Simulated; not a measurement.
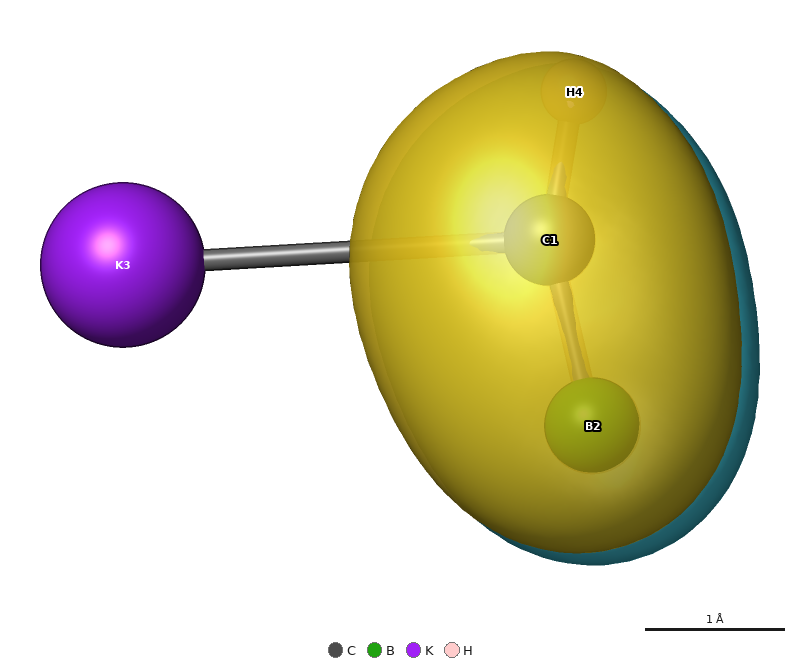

Figure 1: CHBK (SMILES [B+]=[CH][K]) (charge +1, triplet). The LUMO (β) at ±0.08 Å⁻³ᐟ² (yellow and cyan are the two phases), seen across its widest extent.

Geometry: PBE0-D3(BJ)/def2-SVP.

All numbers below come from an electronic-structure code, isolated molecule in a Gaussian basis; Kohn-Sham density functional theory, functional PBE0.

Q: Where does this orbital lie, and at what energy?

A: Its weight (Hirshfeld) is mainly on C1 (about 55 %) and B2 (about 35 %); it changes sign across the molecular plane (π type); π-bonding across C1–B2. Its energy is −8.11 eV.

Run time: the run behind this (4 atoms in its input) took 13 s (wall time) on one thread of Arm Neoverse V1. The host was shared, so the time is rough. The program was a development build.
